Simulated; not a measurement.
# BP/GaN: band offsets and transmission through a thin layer

Aim: the band alignment of BP/GaN and what a thin layer of the second crystal passes. The lead is BP zinc blende(111) and the layer set into it GaN zinc blende(111), on a common net of side 3.217 Å (+0.0 % and +0.0 % against typed lattice constants near PBE's). Layer spacings come from each crystal relaxed along the normal on that net, and the joins take bond lengths estimated from both crystals. The first steps treat the bulk crystals alone. r2SCAN has lattice constants of its own, so the true strain differs.

Method: r2SCAN DFT, plane waves, PAW files, in the first sound run; inputs show where later runs differ.

## Step 1: The structure

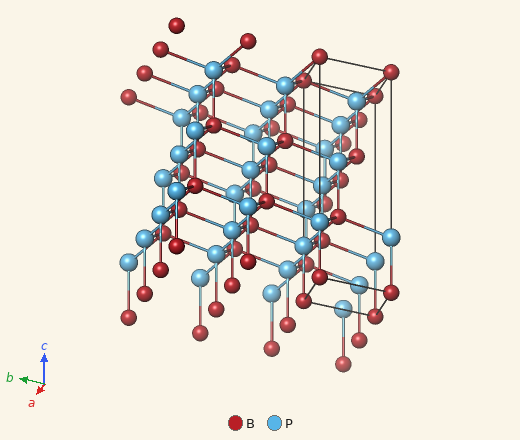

Start, viewed from a free direction; boron red, phosphorus blue. 3×3×1 cells are drawn. Bonds to atoms that aren't drawn are left out. Some periodic images of atoms are drawn too.

## Step 2: Relaxing along the normal, crystal BP zinc blende(111)

The crystal is held to the common net and relaxed along the normal.

input.yaml reads:

```yaml
crystal:
  lattice:
    - [3.217, 0.0, 0.0]
    - [-1.6085, 2.786003724, 0.0]
    - [0.0, 0.0, 7.8814070448]
  atoms:
    - { symbol: B, position: [0.0, 0.0, 0.0] }
    - { symbol: P, position: [0.0, 0.0, 0.25] }
    - { symbol: B, position: [0.3333333333, 0.6666666667, 0.3333333333] }
    - { symbol: P, position: [0.3333333333, 0.6666666667, 0.5833333333] }
    - { symbol: B, position: [0.6666666667, 0.3333333333, 0.6666666667] }
    - { symbol: P, position: [0.6666666667, 0.3333333333, 0.9166666667] }
kpoints:
  mp_grid: { grid: [8, 8, 4] }
scf:
  occupations: { method: fixed }
  max_iter: 120
hamiltonian:
  xc: r2scan
output: {}
relax:
  f_tol: 0.01
  max_steps: 40
  cell: { fix: [a, b, angles] }
```

Run with:

```bash
dft run input.yaml --threads 4 --pin off --max-ram 10240MiB --backend cpu --events-out ev --progress --plain --runs-dir out
```

Numbers of over 12 decimals in the logs are rounded to 6 here.

The program printed:

```text
Engine: dft, aarch64-unknown-linux-gnu
Pseudopotentials: kind: paw
Pseudopotential: B, paw, valence charge 3, recommended cutoff 500 eV (meta_gga), B.paw
Pseudopotential: P, paw, valence charge 5, recommended cutoff 500 eV (meta_gga), P.paw
Functional definition: r2SCAN
  parameter k0 = 0.174
  parameter k1 = 0.065
  parameter a1 = 4.9479
  exchange = r2scan_x(k0 = k0, k1 = k1, a1 = a1)
  correlation = r2scan_c
Crystal: 6 atoms, lattice volume = 70.638 Å³
Basis set: ecut = 500 eV, 1811 PW (Γ), exchange–correlation on 96×96×240 points (64 copies of the dense FFT grid, shifted against one another)
Bands: 18, of which v1, the nominal top of the filled ones, is band 12 counted from 1 (11 counted from 0)
Symmetry: 18 space group operations
Space group: R3m (ITA 160), of the structure as read, at distance tolerance 4.1e-5 Å
k-points: 35 of 256 (time reversal used)
Non-local potential: B, projectors of the file, l = 0: 2, l = 1: 2, l = 2: 1
Non-local potential: P, projectors of the file, l = 0: 2, l = 1: 2, l = 2: 2
PAW form: soft (Blöchl's): semilocal exchange-correlation on the pseudo side does not see the compensation charge
PAW frozen core: B, regenerated for the run's functional (the file was generated under x = pbe(κ = 0.804, μ = 0.219515), c = pbe(β = 0.066725))
PAW frozen core: P, regenerated for the run's functional (the file was generated under x = pbe(κ = 0.804, μ = 0.219515), c = pbe(β = 0.066725))
PAW one-centre angular grid: B, 302 points (default); XC on 160 Gauss nodes
PAW one-centre angular grid: P, 302 points (default); XC on 160 Gauss nodes
Initial density: superposition of atomic densities (neutral atoms: chi_scale 0, normalization atom), corrected by the library's trained network
Initial wavefunctions: pseudopotential atomic-orbital guess
Functional: x = r2scan, c = r2scan; τ floored in thin density (d = 2e-4 eV/Å³)
SCF iter   1: F=—  HF=-2749.950243 eV  |F-HF|=—  |Δ(HF+E_count)|=         —  Δρ=4.40e-3  dr2=6.87e-3  dr2_τ=3.84e-1  ethr=1.77e-3  ⟨swp⟩=5.1  Hψ=3278  notcnv=0  defer=102
preconditioner: auto → none  [insulator: Δε(μ)=1.412 eV  Ē_g=11.418 eV  n_scr=10 (ndim 8)  ℏωp=21.6 eV  f_vac=0.000  ε∞_Penn≈4.6]
SCF iter   2: F=—  HF=-2750.056048 eV  |F-HF|=—  |Δ(HF+E_count)|=   1.06e-1  Δρ=2.91e-3  dr2=2.77e-3  dr2_τ=1.03e-4  ethr=2.86e-5  ⟨swp⟩=3.0  Hψ=1479  notcnv=0  defer=136
SCF iter   3: F=—  HF=-2750.056306 eV  |F-HF|=—  |Δ(HF+E_count)|=   2.58e-4  Δρ=8.43e-4  dr2=3.82e-4  dr2_τ=2.80e-5  ethr=1.15e-5  ⟨swp⟩=3.0  Hψ=1069  notcnv=0  defer=101
automatic band count: iteration 3 solves 17 bands in place of 18: the levels show a gap, and the empty bands left out lie too high to hold charge; the band table lists the bands solved (type scf.n_extra_bands for more)
SCF iter   4: F=—  HF=-2750.056287 eV  |F-HF|=—  |Δ(HF+E_count)|=   1.96e-5  Δρ=2.26e-4  dr2=1.84e-5  dr2_τ=1.03e-6  ethr=1.59e-6  ⟨swp⟩=2.4  Hψ=932  notcnv=0  defer=98
SCF iter   5: F=—  HF=-2750.056292 eV  |F-HF|=—  |Δ(HF+E_count)|=   4.89e-6  Δρ=2.96e-5  dr2=1.67e-7  dr2_τ=4.36e-8  ethr=7.67e-8  ⟨swp⟩=2.5  Hψ=990  notcnv=0  defer=95
SCF iter   6: F=-2750.056292 eV  HF=-2750.056292 eV  |F-HF|=3.00e-8  |Δ(HF+E_count)|=   2.75e-7  Δρ=1.35e-5  dr2=6.02e-8  dr2_τ=2.79e-9  ethr=4.17e-10  ⟨swp⟩=4.9  Hψ=2101  notcnv=0
SCF 1 converged in 6 iterations: F = -2750.056292 eV  dr2 = 6.02e-8
  greatest PAW one-centre occupation: 0.773 electrons in one spin orbital (limit 2), on the P atom at site 5 (counted from 0), in its partial waves of l = 0
relax step   1: F+E_penalty+E_count = -2750.05629183 eV  Δ(F+E_penalty+E_count) = +0.000e0 eV  max|allowed force component| = 7.834e-5 eV/Å  Δτ_max = 0.0000 Å  P = -1.454 GPa  Ω = 70.638 Å³  fix = [a, b, alpha, beta, gamma]  reactions: a -1.410, b -1.410 GPa  (6 SCF iters, dr2 threshold 1.00e-7 eV, accepted)
Crystal: 6 atoms, lattice volume = 70.398 Å³
Initial density: handed on by an earlier stage of this run
Initial wavefunctions: those handed on with the density
iter 1 solved again at ethr=1.51e-6 eV; its pass at ethr=3.10e-3 eV (dr2=3.62e-4 eV) is discarded
SCF iter   1: F=—  HF=-2750.057363 eV  |F-HF|=—  |Δ(HF+E_count)|=         —  Δρ=6.42e-4  dr2=3.51e-4  dr2_τ=7.41e-5  ethr=1.51e-6  ⟨swp⟩=3.1  Hψ=2928  notcnv=0  defer=32
automatic band count: iteration 1 solves 15 bands in place of 18: the levels show a gap, and the empty bands left out lie too high to hold charge; the band table lists the bands solved (type scf.n_extra_bands for more)
preconditioner: auto → none  [insulator: Δε(μ)=1.420 eV  Ē_g=10.423 eV  n_scr=10 (ndim 8)  ℏωp=21.7 eV  f_vac=0.000  ε∞_Penn≈5.3]
SCF iter   2: F=—  HF=-2750.057437 eV  |F-HF|=—  |Δ(HF+E_count)|=   7.34e-5  Δρ=2.07e-4  dr2=2.67e-5  dr2_τ=1.93e-6  ethr=1.46e-6  ⟨swp⟩=2.1  Hψ=892  notcnv=0  defer=32
SCF iter   3: F=—  HF=-2750.057437 eV  |F-HF|=—  |Δ(HF+E_count)|=   9.64e-8  Δρ=6.48e-5  dr2=1.81e-6  dr2_τ=1.29e-7  ethr=1.11e-7  ⟨swp⟩=2.5  Hψ=935  notcnv=0  defer=32
SCF iter   4: F=-2750.057438 eV  HF=-2750.057437 eV  |F-HF|=6.31e-8  |Δ(HF+E_count)|=   7.74e-7  Δρ=1.52e-5  dr2=6.22e-8  dr2_τ=2.46e-9  ethr=2.50e-9  ⟨swp⟩=5.0  Hψ=2096  notcnv=0
SCF 2 converged in 4 iterations: F = -2750.057438 eV  dr2 = 6.22e-8
relax step   2: F+E_penalty+E_count = -2750.05743753 eV  Δ(F+E_penalty+E_count) = -1.146e-3 eV  max|allowed force component| = 3.832e-2 eV/Å  Δτ_max = 0.0017 Å  P = -0.891 GPa  Ω = 70.398 Å³  energy of the carried Pulay correction = +3.003e-5 eV  fix = [a, b, alpha, beta, gamma]  reactions: a -1.238, b -1.238 GPa  (4 SCF iters, dr2 threshold 6.00e-7 eV, accepted)
Crystal: 6 atoms, lattice volume = 70.395 Å³
iter 1 solved again at ethr=9.80e-9 eV; its pass at ethr=3.10e-3 eV (dr2=2.35e-6 eV) is discarded
SCF iter   1: F=—  HF=-2750.057521 eV  |F-HF|=—  |Δ(HF+E_count)|=         —  Δρ=7.72e-5  dr2=2.68e-6  dr2_τ=2.42e-6  ethr=9.80e-9  ⟨swp⟩=2.8  Hψ=3028  notcnv=0  defer=31
automatic band count: iteration 1 solves 15 bands in place of 18: the levels show a gap, and the empty bands left out lie too high to hold charge; the band table lists the bands solved (type scf.n_extra_bands for more)
preconditioner: auto → none  [insulator: Δε(μ)=1.424 eV  Ē_g=10.422 eV  n_scr=10 (ndim 8)  ℏωp=21.7 eV  f_vac=0.000  ε∞_Penn≈5.3]
SCF iter   2: F=—  HF=-2750.057522 eV  |F-HF|=—  |Δ(HF+E_count)|=   9.13e-7  Δρ=3.64e-5  dr2=4.77e-7  dr2_τ=7.23e-9  ethr=9.80e-9  ⟨swp⟩=2.5  Hψ=941  notcnv=0  defer=29
SCF iter   3: F=-2750.057522 eV  HF=-2750.057522 eV  |F-HF|=2.64e-9  |Δ(HF+E_count)|=   6.84e-8  Δρ=4.67e-6  dr2=7.44e-9  dr2_τ=4.89e-10  ethr=4.04e-10  ⟨swp⟩=5.0  Hψ=2176  notcnv=0
SCF 3 converged in 3 iterations: F = -2750.057522 eV  dr2 = 7.44e-9
relax step   3: F+E_penalty+E_count = -2750.05752240 eV  Δ(F+E_penalty+E_count) = -8.487e-5 eV  max|allowed force component| = 1.959e-2 eV/Å  Δτ_max = 0.0005 Å  P = -0.885 GPa  Ω = 70.395 Å³  energy of the carried Pulay correction = +3.036e-5 eV  fix = [a, b, alpha, beta, gamma]  reactions: a -1.262, b -1.262 GPa  (3 SCF iters, dr2 threshold 9.70e-8 eV, accepted)
[...]
relax step   4: F+E_penalty+E_count = -2750.05755521 eV  Δ(F+E_penalty+E_count) = -3.280e-5 eV  max|allowed force component| = 2.408e-3 eV/Å  Δτ_max = 0.0004 Å  P = -0.863 GPa  Ω = 70.386 Å³  energy of the carried Pulay correction = +3.151e-5 eV  fix = [a, b, alpha, beta, gamma]  reactions: a -1.281, b -1.281 GPa  (3 SCF iters, dr2 threshold 4.25e-8 eV, accepted)
Initial wavefunctions: pseudopotential atomic-orbital guess (no wavefunctions were taken with the density)
iter 1 solved again at ethr=2.89e-7 eV; its pass at ethr=3.10e-3 eV (dr2=6.93e-5 eV) is discarded
SCF iter   1: F=—  HF=-2750.057523 eV  |F-HF|=—  |Δ(HF+E_count)|=         —  Δρ=8.38e-6  dr2=2.90e-8  dr2_τ=5.04e-9  ethr=2.89e-7  ⟨swp⟩=3.2  Hψ=5030  notcnv=0  defer=137
eigensolver tolerance schedule: the retry pair's looser diagonalisation over-reported the residual by 2387.21 of it (diagonalisation noise at 0.29 of the residual, at the tolerance the schedule requests for it); recorded, not acted on — ethr = c·dr2/N_el stays at c = 1.0e-1
preconditioner: auto → none  [insulator: Δε(μ)=1.431 eV  Ē_g=11.433 eV  n_scr=10 (ndim 8)  ℏωp=21.7 eV  f_vac=0.000  ε∞_Penn≈4.6]
SCF iter   2: F=—  HF=-2750.057523 eV  |F-HF|=—  |Δ(HF+E_count)|=   4.81e-7  Δρ=3.99e-6  dr2=4.66e-9  dr2_τ=5.98e-10  ethr=1.21e-10  ⟨swp⟩=3.0  Hψ=1166  notcnv=0  defer=125
SCF iter   3: F=—  HF=-2750.057523 eV  |F-HF|=—  |Δ(HF+E_count)|=   3.69e-9  Δρ=1.94e-6  dr2=1.01e-9  dr2_τ=9.89e-11  ethr=1.94e-11  ⟨swp⟩=2.8  Hψ=1020  notcnv=0  defer=125
SCF iter   4: F=-2750.057523 eV  HF=-2750.057523 eV  |F-HF|=6.37e-12  |Δ(HF+E_count)|=   1.22e-9  Δρ=1.22e-7  dr2=1.07e-11  dr2_τ=2.81e-12  ethr=1.00e-12  ⟨swp⟩=3.9  Hψ=2693  notcnv=0
SCF 5 converged in 4 iterations: F = -2750.057523 eV  dr2 = 1.07e-11
relax step   5: F+E_penalty+E_count = -2750.05752279 eV  Δ(F+E_penalty+E_count) = +3.242e-5 eV  max|allowed force component| = 2.414e-3 eV/Å  Δτ_max = 0.0000 Å  P = -0.863 GPa  Ω = 70.386 Å³  fix = [a, b, alpha, beta, gamma]  reactions: a -1.280, b -1.280 GPa  stress off target by 2.71e-2 GPa on what of the cell is left free  SCF on the basis re-selected at this cell (its energy is not comparable with the rows above)  (4 SCF iters)
basis re-selected at this cell: Δ(F+E_penalty+E_count) = +3.242e-5 eV, ΔP = +0.000 GPa vs the last step (what re-selecting the basis moved, of the pressure what is left beyond the Pulay correction that the steps carried, after the strain that the cell walked since its last selection, with what the two solves' SCF thresholds leave and, on support functions, any second-order correction that the steps lacked; it is no m [...]
SCF converged after 4 iterations
Free energy (F): -2750.057523 eV
Harris-Foulkes:  -2750.057523 eV  (|F-HF|=6.37e-12)
Internal energy: -2750.057523 eV  (E = F + TS)
E sigma→0 (E₀):  -2750.057523 eV
Fermi energy:    9.197275 eV
--- Per-component energies (eV) ---
  E_band       = 56.271271
  E_kinetic    = 363.691285
  E_local      = -201.339440  (includes V_loc(G=0)·N_el)
  E_nonlocal   = 132.382981
  E_hartree    = 51.303752
  E_xc         = -273.040613
  E_vxc        = -324.026890  (∫ρ·V_xc dr)
  E_paw        = -1967.455621  (= ΣΔE_a)
  E_vpaw       = -31.829372  (= ΣTr[D̂ρ^β])
  E_aug_tail   = -0.000003  (compensation charges beyond the density's cutoff)
  E_vtau       = 14.785212  (kinetic-family band-sum trace: ∫τ·v_τ [+ j·A + Jᵃ·Aᵃ] dr)
  E_ewald      = -855.272011
  E_core_change = -0.327853  (= ΣΔE_core)
  E_smearing   = -0.000000  (= −TS)
  E_closure    = 0.000000  (closes the sum)
  Σ components = -2750.057523   (vs F -2750.057523, Δ=0.00e0)
--- Forces (eV/Å), atoms counted from 1 ---
  atom   1  B     -0.00000000    -0.00000000     0.00241767
  atom   2  P      0.00000000     0.00000000    -0.00241094
  atom   3  B      0.00000000    -0.00000000     0.00241767
  atom   4  P     -0.00000000     0.00000000    -0.00241094
  atom   5  B     -0.00000000    -0.00000000     0.00241767
  atom   6  P      0.00000000     0.00000000    -0.00241094
  max |Σ_I F_I| component: 2.02e-5 eV/Å
--- Stress (GPa, compression-positive) ---
       -1.280262       0.000000       0.000000
        0.000000      -1.280262       0.000000
        0.000000       0.000000      -0.027066
  P = ⅓ Tr σ = -0.8625 GPa (-8.625 kbar)
--- Relaxed structure (4 steps of the walk, 4 accepted, 1 SCFs on fresh bases) ---
  F+E_penalty+E_count = -2750.05752279 eV   max|allowed force component| = 2.414e-3 eV/Å   (the final SCF, on the basis selected at the relaxed cell)
  cell:  # Å, volume = 70.3857 Å³
    - [3.217000, 0, 0]
    - [-1.608500, 2.786004, 0]
    - [0, 0, 7.853292]
  atoms:
    - { symbol: B, position: [0, 0, -9.854240791530492e-5] }
    - { symbol: P, position: [0, 0, 0.250099] }
    - { symbol: B, position: [0.333333, 0.666667, 0.333235] }
    - { symbol: P, position: [0.333333, 0.666667, 0.583432] }
    - { symbol: B, position: [0.666667, 0.333333, 0.666568] }
    - { symbol: P, position: [0.666667, 0.333333, 0.916765] }
```

It took 9 s on 4 threads of Arm Neoverse V2, shared host; peak memory 0.46 GiB; 33 s of CPU time.

Relaxation path:

```csv
step,energy less that of the first step (eV),largest force component (eV/Å),pressure (GPa),volume (Å³)
1,0.0000,0.0001,-1.45,70.64
2,-0.0011,0.0383,-0.89,70.40
3,-0.0012,0.0196,-0.88,70.39
4,-0.0013,0.0024,-0.86,70.39
5*,-0.0012,0.0024,-0.86,70.39
```

Relaxation steps marked * repeat the geometry before them on a plane-wave basis chosen anew for their cell, so energy and pressure can jump there.

The run keeps the 18 symmetry operations that it works with, so distortions that break them were not tested.

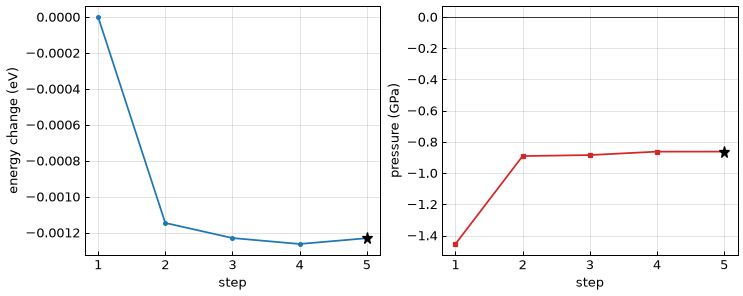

Energy and pressure along the relaxation. Stars mark steps on a basis chosen anew.

```csv
cell as run,before,after,change
a (Å),3.217,3.217,+0.0 %
b (Å),3.217,3.217,+0.0 %
c (Å),7.881,7.853,-0.4 %
volume (Å³/atom),11.77,11.73,-0.4 %
```

Final coordinates:

```xyz
6
Lattice="3.2170 0.0000 0.0000 -1.6085 2.7860 0.0000 0.0000 0.0000 7.8533" Properties=species:S:1:pos:R:3 pbc="T T T"
B     0.0000    0.0000   -0.0008
P     0.0000    0.0000    1.9641
B     0.0000    1.8573    2.6170
P     0.0000    1.8573    4.5819
B     1.6085    0.9287    5.2348
P     1.6085    0.9287    7.1996
```

This step gave:

| Item | Value |
| --- | --- |
| free energy | -2750.0575 eV |
| Fermi energy | 9.197 eV |
| pressure | -0.8625 GPa |

The relaxation ends with a largest force component of 0.0024 eV/Å.

## Step 3: The bulk crystal and its band edges, crystal BP zinc blende(111)

The band edges of this cell are searched, off the mesh as well.

input.yaml reads:

```yaml
crystal:
  lattice:
    - [3.217, 0.0, 0.0]
    - [-1.6085, 2.786003724, 0.0]
    - [0.0, 0.0, 7.8532915489]
  atoms:
    - { symbol: B, position: [0.0, 0.0, -9.85424e-05] }
    - { symbol: P, position: [0.0, 0.0, 0.2500985424] }
    - { symbol: B, position: [0.3333333333, 0.6666666667, 0.3332347909] }
    - { symbol: P, position: [0.3333333333, 0.6666666667, 0.5834318757] }
    - { symbol: B, position: [0.6666666667, 0.3333333333, 0.6665681243] }
    - { symbol: P, position: [0.6666666667, 0.3333333333, 0.9167652091] }
kpoints:
  mp_grid: { grid: [12, 12, 4] }
  band_path: { path: [VBM, CBM], npoints: 24 }
scf:
  occupations: { method: fixed }
  max_iter: 120
hamiltonian:
  xc: r2scan
output:
  eigenvalues: true
checkpoint:
  write: BP.run
  compress: false
  write_wavefunctions: false
```

The program printed:

```text
[...]
Crystal: 6 atoms, lattice volume = 70.386 Å³
Basis set: ecut = 500 eV, 1811 PW (Γ), exchange–correlation on 96×96×240 points (64 copies of the dense FFT grid, shifted against one another)
Bands: 18, of which v1, the nominal top of the filled ones, is band 12 counted from 1 (11 counted from 0)
Symmetry: 18 space group operations
[...]
k-points: 69 of 576 (time reversal used)
[...]
SCF iter   1: F=—  HF=-2749.953944 eV  |F-HF|=—  |Δ(HF+E_count)|=         —  Δρ=4.39e-3  dr2=6.81e-3  dr2_τ=3.88e-1  ethr=1.77e-3  ⟨swp⟩=5.2  Hψ=6482  notcnv=0  defer=192
[...]
SCF iter   6: F=-2750.060567 eV  HF=-2750.060567 eV  |F-HF|=2.63e-8  |Δ(HF+E_count)|=   3.27e-7  Δρ=1.35e-5  dr2=6.17e-8  dr2_τ=2.74e-9  ethr=4.17e-10  ⟨swp⟩=9.9  Hψ=6383  notcnv=0
SCF 1 converged in 6 iterations: F = -2750.060567 eV  dr2 = 6.17e-8
[...]
NSCF: frozen V_eff on 34 k-points
[...]
SCF converged after 6 iterations
Free energy (F): -2750.060567 eV
[...]
Internal energy: -2750.060567 eV  (E = F + TS)
E sigma→0 (E₀):  -2750.060567 eV
Fermi energy:    9.196646 eV
[...]
--- Band table (eV; the first three rows and the last of 69) ---
  k-point 0: bands = [... 8 lower, 7.5948, 9.1662, 9.1662, 9.1966, 12.7513, 12.7513, 12.8080, 13.3274, ... 2 higher]
  k-point 1: bands = [... 8 lower, 7.9701, 8.1918, 8.9366, 8.9366, 13.0687, 13.0687, 13.1761, 13.2357, ... 2 higher]
  k-point 2: bands = [... 8 lower, 8.4534, 8.4534, 8.4534, 8.4534, 13.2021, 13.4578, 13.4578, 13.7210, ... 2 higher]
  k-point 68: bands = [... 8 lower, 3.4226, 5.0136, 5.0136, 5.0136, 14.0726, 14.0726, 14.0726, 15.2531, ... 2 higher]
```

Run time: 13 s. Hardware: 4 threads; peak memory 0.47 GiB.

Numbers from this step:

* free energy: -2750.0606 eV
* gap on the k-mesh: 1.449 eV
* gap on path: 1.397 eV, by band count; negative where bands overlap
* edge places on path: 0, 0.9439 1/A along the path

The electronic bands at the labelled points (eV, zero at the Fermi level (highest filled level under fixed occupations); v1 is the highest filled band, c1 the lowest empty one):

```csv
point,v4,v3,v2,v1,c1,c2,c3,c4
VBM,-1.60,-0.03,-0.03,0.00,3.55,3.55,3.61,4.13
CBM,-4.16,-3.14,-2.17,-2.14,1.40,2.44,3.02,4.17
```

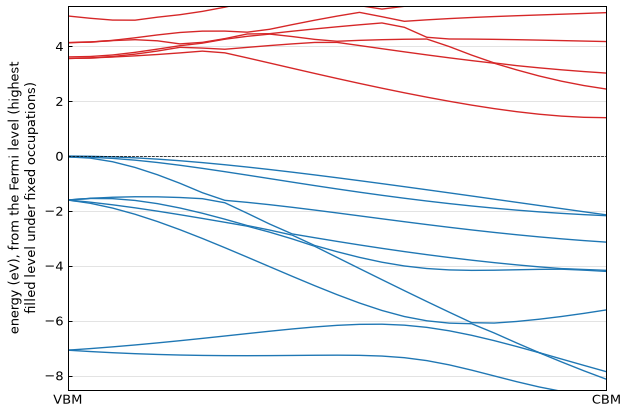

Electronic bands along the path; lines of filled and empty bands in two colours.

The searched edges give 1.40 eV, under the 1.45 eV of the mesh, which misses an edge.

(Part 1 of 5 ends here.)

[Logs are printed without paths, hosts, clocks, repeated set-up lines and the standing remarks that a program may print on its own settings, such as how far it seeks lower states.]

[Hosts, paths, dates, database ids (printed as entryN), source tags and the programs' standing remarks are cut or masked in the printed files.]
